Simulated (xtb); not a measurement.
# SiNH3BrCl (SMILES N[SiH](Cl)Br) at GFN0-xTB

Aim: the vertical singlet–triplet gap of SiNH3BrCl at GFN0-xTB, from 2 runs. 

The calculation is run with xtb 6.7.1.

19 further runs of the same task are left out: 19 set aside as unsound or not needed.

### Step 1. The structure to begin with

The species is SiNH3BrCl (7 atoms), meant as a singlet with charge 0. SMILES: `N[SiH](Cl)Br`. Geometry: relaxed at PBE0-D4/def2-TZVP. This is one conformer, not always the lowest.

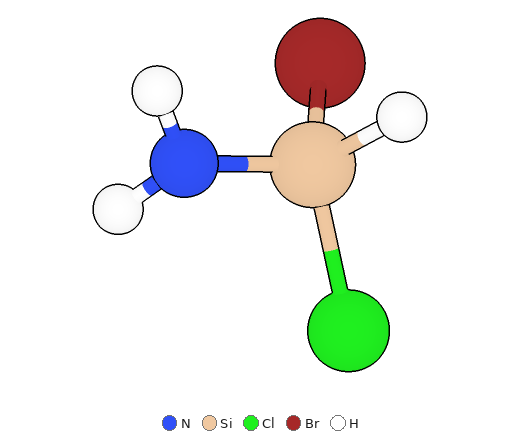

The structure, seen from a chosen angle (nitrogen blue, silicon light orange, chlorine green, bromine red, hydrogen white).

### Step 2. Energy and forces at GFN0-xTB

Contents of xcontrol:

```
$chrg 0
$spin 0
$end
```

Contents of coord:

```
$coord angs
    -0.0956000     1.0963000     0.1909000  N
     0.2769000    -0.5355000    -0.0647000  Si
     0.0949000    -1.4967000     1.7262000  Cl
    -1.0454000    -1.5893000    -1.5130000  Br
    -0.8965000     1.3524000     0.7465000  H
     0.0806000     1.7681000    -0.5398000  H
     1.6463000    -0.6632000    -0.5917000  H
$end
```

Command:

```console
$ xtb -I xcontrol --json --grad --gfn 0 -- coord > run.log
```

Standard output:

```text
* xtb version 6.7.1
[...]
          :  # basis functions                  40          :
[...]
          :  # electrons                        26          :
[...]
 Zeroth order Hamiltonian       ...        0 min,  0.000 sec ( 13.613%)
[...]
         ::                     SUMMARY                     ::
         :::::::::::::::::::::::::::::::::::::::::::::::::::::
         :: total energy             -14.414334404731 Eh    ::
         :: gradient norm              0.035309332876 Eh/a0 ::
         :: HOMO-LUMO gap              5.354338652687 eV    ::
         ::.................................................::
         :: H0 energy                -14.339592118005 Eh    ::
         :: repulsion energy           0.093588774683 Eh    ::
         :: electrostat energy        -0.166345980878 Eh    ::
         :: -> Gsolv                   0.000000000000 Eh    ::
         ::    -> Gsasa                0.000000000000 Eh    ::
         ::    -> Gshift               0.000000000000 Eh    ::
         :: dispersion energy         -0.001985080532 Eh    ::
         :: short-range corr.          0.000000000000 Eh    ::
         :: add. restraining           0.000000000000 Eh    ::
         :: total charge               0.000000000000 e     ::
         :::::::::::::::::::::::::::::::::::::::::::::::::::::
[...]
        13        2.0000           -0.4250799             -11.5670 (HOMO)
        14                         -0.2283116              -6.2127 (LUMO)
[...]
     #   Z          covCN         q      C6AA      α(0)
     1   7 N        2.542    -1.276    67.382    12.287
     2  14 Si       3.369     0.769   138.512    22.552
     3  17 Cl       0.816    -0.195   103.203    15.528
     4  35 Br       0.840    -0.251   187.393    22.085
     5   1 H        0.861     0.488     0.348     0.924
     6   1 H        0.861     0.473     0.366     0.948
     7   1 H        0.916    -0.009     3.213     2.804
[...]
     #   Z sym  total        # sym  WBO       # sym  WBO       # sym  WBO
 ---------------------------------------------------------------------------
     1   7 N    3.018 --     2 Si   1.051     6 H    0.958     5 H    0.954
     2  14 Si   4.027 --     4 Br   1.057     1 N    1.051     3 Cl   1.015
                             7 H    0.874
     3  17 Cl   1.085 --     2 Si   1.015
     4  35 Br   1.147 --     2 Si   1.057
     5   1 H    0.974 --     1 N    0.954
     6   1 H    0.972 --     1 N    0.958
     7   1 H    0.923 --     2 Si   0.874
 ---------------------------------------------------------------------------
[...]
          | TOTAL ENERGY              -14.414334404731 Eh   |
          | GRADIENT NORM               0.035309332876 Eh/α |
          | HOMO-LUMO GAP               5.354338652687 eV   |
           -------------------------------------------------
[...]
```

Standard error:

```text
normal termination of xtb
```

It took 0.03 s on 1 thread of AMD EPYC 9R45 (Zen 5), shared host.

### Step 3. The triplet at the same level

Contents of xcontrol:

```
$chrg 0
$spin 2
$end
```

Contents of mol.xyz:

```xyz
7

N     -0.095600     1.096300     0.190900
Si     0.276900    -0.535500    -0.064700
Cl     0.094900    -1.496700     1.726200
Br    -1.045400    -1.589300    -1.513000
H     -0.896500     1.352400     0.746500
H      0.080600     1.768100    -0.539800
H      1.646300    -0.663200    -0.591700
```

Command:

```console
$ xtb mol.xyz -I xcontrol --grad --gfn 0 --json --parallel 1 > out.txt 2> xtb.err
```

Standard output:

```text
* xtb version 6.7.1
[...]
          :  # basis functions                  40          :
[...]
          :  # electrons                        26          :
[...]
 Zeroth order Hamiltonian       ...        0 min,  0.000 sec ( 13.053%)
[...]
         ::                     SUMMARY                     ::
         :::::::::::::::::::::::::::::::::::::::::::::::::::::
         :: total energy             -14.218132085551 Eh    ::
         :: gradient norm              0.108950435798 Eh/a0 ::
         :: HOMO-LUMO gap              0.301589280188 eV    ::
         ::.................................................::
         :: H0 energy                -14.143389798824 Eh    ::
         :: repulsion energy           0.093588774683 Eh    ::
         :: electrostat energy        -0.166345980878 Eh    ::
         :: -> Gsolv                   0.000000000000 Eh    ::
         ::    -> Gsasa                0.000000000000 Eh    ::
         ::    -> Gshift               0.000000000000 Eh    ::
         :: dispersion energy         -0.001985080532 Eh    ::
         :: short-range corr.          0.000000000000 Eh    ::
         :: add. restraining           0.000000000000 Eh    ::
         :: total charge               0.000000000000 e     ::
         :::::::::::::::::::::::::::::::::::::::::::::::::::::
[...]
        14        0.9971           -0.2283116              -6.2127 (HOMO)
        15        0.0029           -0.2172284              -5.9111 (LUMO)
[...]
     #   Z          covCN         q      C6AA      α(0)
     1   7 N        2.542    -1.276    67.382    12.287
     2  14 Si       3.369     0.769   138.512    22.552
     3  17 Cl       0.816    -0.195   103.203    15.528
     4  35 Br       0.840    -0.251   187.393    22.085
     5   1 H        0.861     0.488     0.348     0.924
     6   1 H        0.861     0.473     0.366     0.948
     7   1 H        0.916    -0.009     3.213     2.804
[...]
     #   Z sym  total        # sym  WBO       # sym  WBO       # sym  WBO
 ---------------------------------------------------------------------------
     1   7 N    3.001 --     2 Si   1.020     6 H    0.959     5 H    0.952
     2  14 Si   3.967 --     1 N    1.020     3 Cl   1.015     4 Br   1.005
                             7 H    0.874
     3  17 Cl   1.168 --     2 Si   1.015     4 Br   0.111
     4  35 Br   1.190 --     2 Si   1.005     3 Cl   0.111
     5   1 H    0.981 --     1 N    0.952
     6   1 H    0.999 --     1 N    0.959
     7   1 H    0.924 --     2 Si   0.874
 ---------------------------------------------------------------------------
[...]
          | TOTAL ENERGY              -14.218132085551 Eh   |
          | GRADIENT NORM               0.108950435798 Eh/α |
          | HOMO-LUMO GAP               0.301589280188 eV   |
           -------------------------------------------------
[...]
```

Standard error:

```text
normal termination of xtb
```

Wall time 0.03 s (1 thread of AMD EPYC 9R45 (Zen 5), shared host).

### Step 4. Outcome

At GFN0-xTB:

| quantity | value |
| --- | --- |
| singlet: total energy | -14.41433 Eh |
| singlet: dipole moment | 2.44 D |
| singlet: HOMO energy | -11.57 eV |
| singlet: LUMO energy | -6.21 eV |
| singlet: HOMO–LUMO gap | 5.35 eV |
| singlet: dispersion energy | -5.21 kJ/mol |
| singlet: largest force on an atom | 1.401 eV/Å |
| singlet: mean polarisability (D4 model) | 77.1 bohr³ |
| triplet: total energy | -14.21813 Eh |
| triplet: dipole moment | 6.32 D |
| triplet: HOMO energy (partly filled) | -6.21 eV |
| triplet: LUMO energy | -5.91 eV |
| triplet: dispersion energy | -5.21 kJ/mol |
| triplet: largest force on an atom | 3.804 eV/Å |
| triplet: mean polarisability (D4 model) | 77.1 bohr³ |
| vertical energy of the triplet above the singlet | 5.339 eV |

In words: The method runs without spin polarisation, so open shells lack the exchange term that lowers high spin: such gaps come out too high and can have the wrong sign. The largest force (singlet) is 1.40 eV/Å: the shape isn't a stationary point for this species at this level. At this shape the triplet lies 5.34 eV (123 kcal/mol) above the singlet.
